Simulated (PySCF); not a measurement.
Ge4H4O6 ((HGe)4O6 adamantane)

```yaml
atoms:
  - { symbol: Ge, position_ang: [1.0379, 1.4864, -0.3774] }
  - { symbol: H, position_ang: [1.8869, 2.7057, -0.6843] }
  - { symbol: O, position_ang: [-0.5363, 1.5031, -1.2073] }
  - { symbol: Ge, position_ang: [-1.6129, 0.1179, -0.9079] }
  - { symbol: H, position_ang: [-2.9307, 0.2217, -1.6525] }
  - { symbol: O, position_ang: [-0.6694, -1.3244, -1.3504] }
  - { symbol: Ge, position_ang: [0.8968, -1.5359, -0.5310] }
  - { symbol: H, position_ang: [1.6308, -2.7900, -0.9673] }
  - { symbol: O, position_ang: [1.8123, -0.0441, -0.8529] }
  - { symbol: O, position_ang: [0.5364, -1.5104, 1.2122] }
  - { symbol: Ge, position_ang: [-0.3266, -0.0814, 1.8286] }
  - { symbol: H, position_ang: [-0.5948, -0.1446, 3.3206] }
  - { symbol: O, position_ang: [0.6648, 1.3185, 1.3545] }
  - { symbol: O, position_ang: [-1.8145, 0.0337, 0.8584] }
```

Geometry: PBE0-D3(BJ)/def2-SVP.

Computed with B3LYP/def2-SVPD, SCF density, gas phase (PySCF 2.14.0).

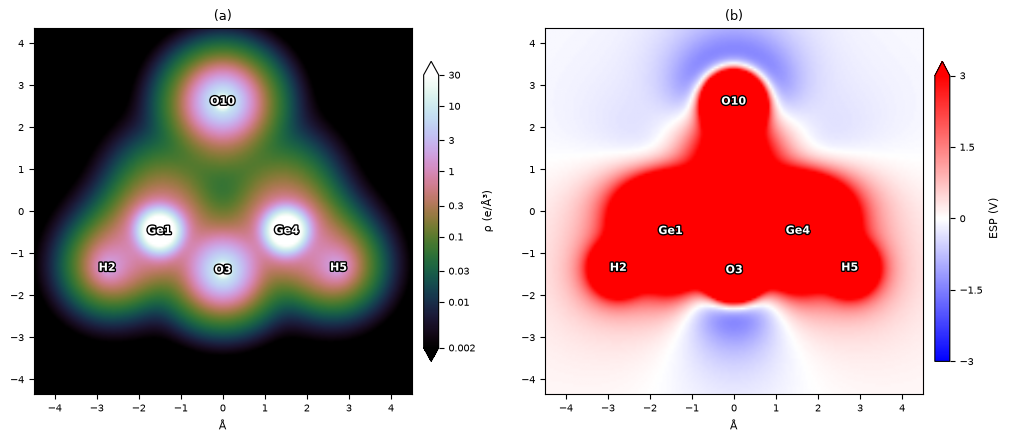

Figure 1. (a) total electron density; (b) molecular electrostatic potential on the plane of atoms H2, Ge1 and O3.

> What does the map show?

The plane passes through Ge, H and O nuclei. Ge–O (1.78 Å): ρ at the midpoint is about 0.96 e/Å³. Ge–H (1.52 Å): ρ at the midpoint is about 1.1 e/Å³. In this plane, outside the dense part of the molecule, the potential is most negative (−1.4 V) near O3 and O10.

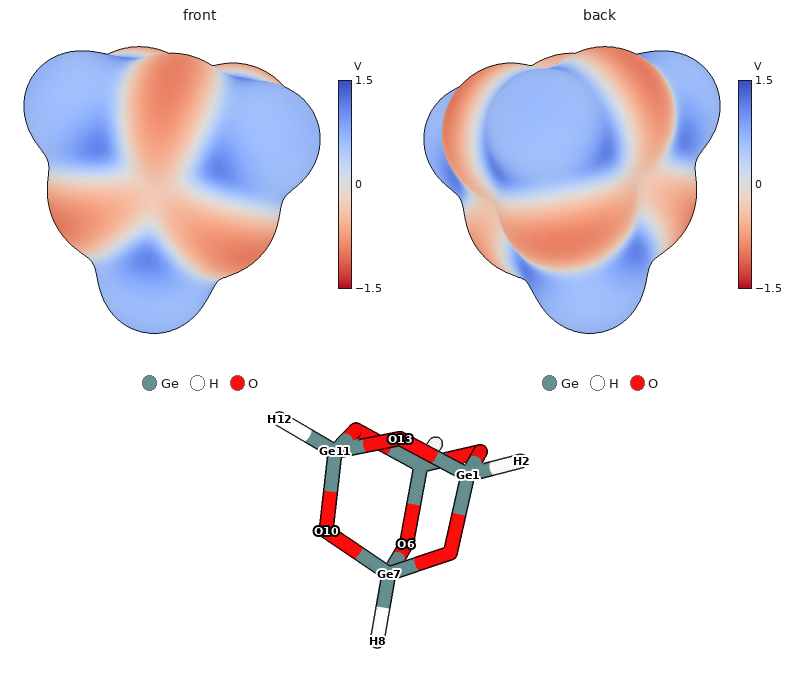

Figure 2. The molecular electrostatic potential painted on the density surface at 0.001 e/bohr³, seen from the front and from behind; red is negative and blue positive. The bare structure is drawn below in the same view.

> Which sites attract a positive test charge, and which a negative one?

A positive charge is drawn to the negative regions and a negative charge to the positive ones. The most negative region (about −0.9 V) lies over the O atoms, the most positive (about +1.1 V) over Ge1, Ge4, Ge7 and Ge11.

Cost: the TDDFT B3LYP/def2-SVPD run behind this (14 atoms in its input) took 2.7 min (wall time) on 2 threads of AMD EPYC 9R45, with a peak memory of 2.7 GiB. The host was shared with other jobs, which can slow a run.
